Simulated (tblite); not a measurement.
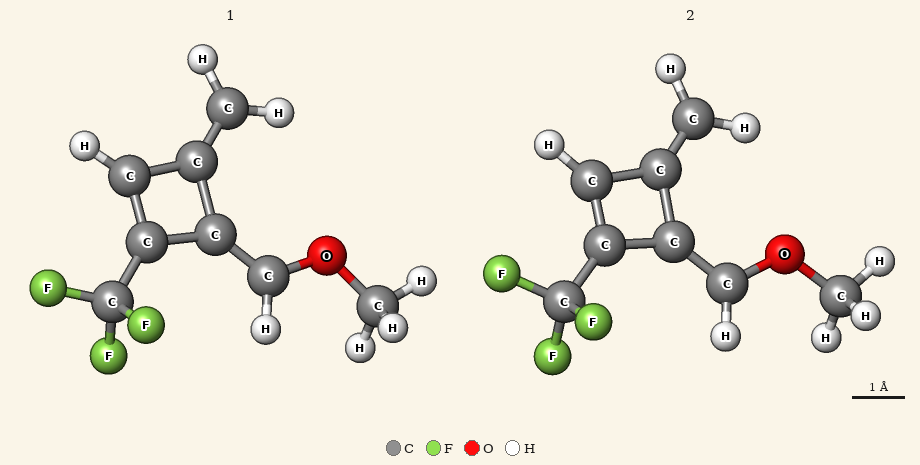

Two geometries of C₈H₇F₃O, drawn at one scale. One is the start of a relaxation, the other its converged end. A ball-and-stick model, seen at a tilt.

All numbers below come from GFN2-xTB geometry optimisation, gas phase in tblite. 

Q: Which geometry has the lower energy?

A: Structure 1 is the relaxed one. Over 51 geometry steps the energy falls by 0.444 eV. An H atom moves most after the best rigid fit: 0.41 Å. By element the largest moves are H 0.41 Å, F 0.32 Å, C 0.25 Å, O 0.11 Å. Near-neighbour distances that change, for instance: C–O 1.400 → 1.350 Å, C–C 1.319 → 1.357 Å, C–F 1.375 → 1.341 Å, C–H 1.119 → 1.088 Å. Bond angles that change, for instance: C–C–O 115.3° → 122.6°, C–C–F 105.9° → 113.0°, F–C–F 111.7° → 105.5°.

The GFN2-xTB geometry optimisation behind this (19 atoms in its input) took 0.43 s of wall time on 2 threads of AMD EPYC 7R43, with a peak memory of 0.18 GiB. The host was shared, so the time is rough.
